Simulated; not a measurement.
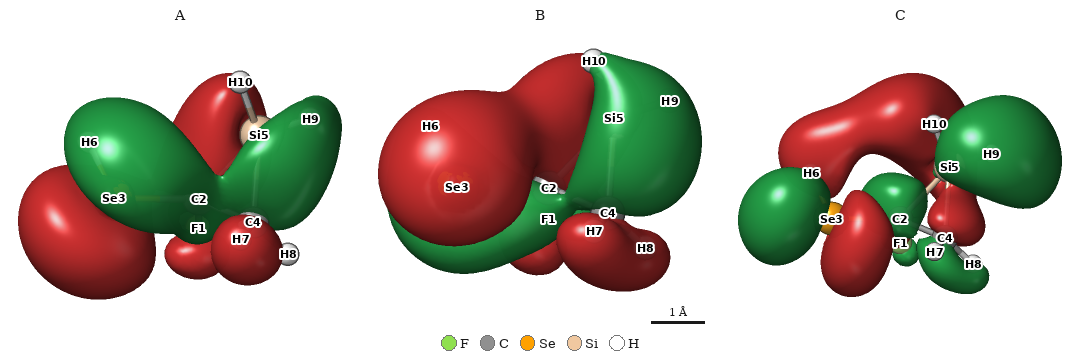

The picture shows: C2H5FSeSi (SMILES FC1([SeH])C[SiH2]1). Three frontier orbitals at ±0.06 Å⁻³ᐟ² (green and red are the two phases), in no order.

Geometry: PBE0-D4/def2-TZVP.

Method: RKS PBE0-D4/def2-TZVPP.

```xyz
10

F    -0.7103   -0.9346    1.5630
C     0.0642   -0.4108    0.5590
Se    1.9414   -0.7682    0.7694
C    -0.4548   -0.7093   -0.8473
Si   -0.4786    1.0948   -0.3941
H     2.1902    0.2989    1.7487
H     0.2268   -1.1437   -1.5704
H    -1.4312   -1.1882   -0.8359
H    -1.8040    1.6732   -0.0924
H     0.5394    2.0367   -0.8971
```

Which picture is the HOMO−1, the HOMO and the LUMO?

Answer. B is the HOMO−1 (−7.48 eV). Its weight (Hirshfeld) is mainly on Se3 (about 40 %), Si5 (about 20 %), C2 (about 15 %), C4 (about 10 %) and F1 (about 10 %). A is the HOMO (−6.80 eV). Its weight (Hirshfeld) is mainly on Se3 (about 60 %), Si5 (about 15 %) and C2 (about 10 %). C is the LUMO (−0.56 eV). It lies mainly on Si5 (about 40 %), Se3 (about 25 %), C2 (about 10 %) and H6 (about 5 %).

What is the HOMO–LUMO gap?

Answer. 6.24 eV between the orbital energies.

A run of the PBE0-D4/def2-TZVPP single point behind this (10 atoms in its input) took 4.2 s of wall time on 4 threads of Arm Neoverse V1. Command: `dft run in.yaml --threads 4 --pin off --events-out ev --progress --plain --max-ram 10444MiB`. The host was shared with other jobs. The program was a development build.
